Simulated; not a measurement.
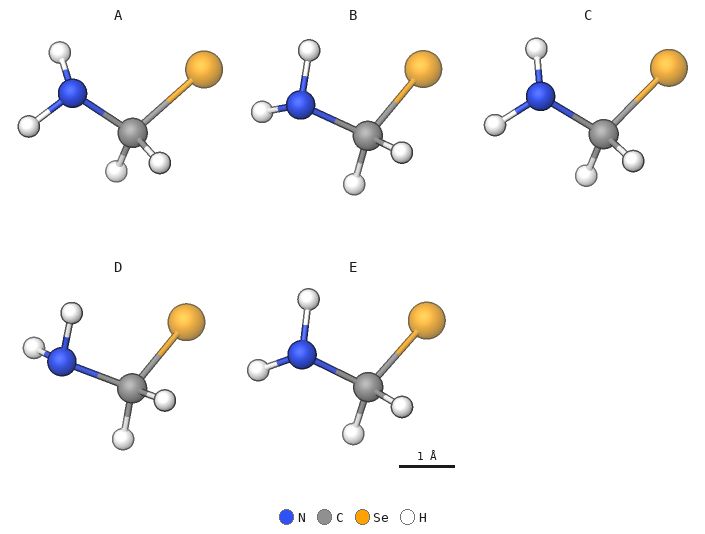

5 geometries from one relaxation of CH$_{4}$NSe (charge −1), in shuffled order. The picture is a ball-and-stick view, seen from a free direction.

These are results of RKS PBE0-D4/def2-TZVPD, not measurements. Settings: force threshold 0.005 eV/Å; at most 200 steps.

Put them in the order of the run, from the start to the converged end.

Answer. A, C, E, B, D. They are steps 0, 4, 6, 7, 13, at +18.9 kJ/mol, +16.0 kJ/mol, +12.3 kJ/mol, +5.82 kJ/mol relative to the last. The energy falls by 18.9 kJ/mol in 13 geometry steps. The largest force component goes from 0.51 to 0.00038 eV/Å. The largest move after the best rigid fit is that of an H atom, 1.14 Å. By element the largest moves are H 1.14 Å, Se 0.47 Å, N 0.37 Å, C 0.07 Å. Near-neighbour distances that change, for instance: C–Se 1.947 → 1.971 Å, C–N 1.448 → 1.464 Å, C–H 1.103 → 1.093 Å. Bond angles that change, for instance: N–C–H 113.2° → 107.9°, H–N–H 107.8° → 102.8°, C–N–H 109.4° → 106.1°. Among other motions, groups turn about C–N by about 100°. Cost: 57 s on 2 threads of Arm Neoverse V1 (shared host).
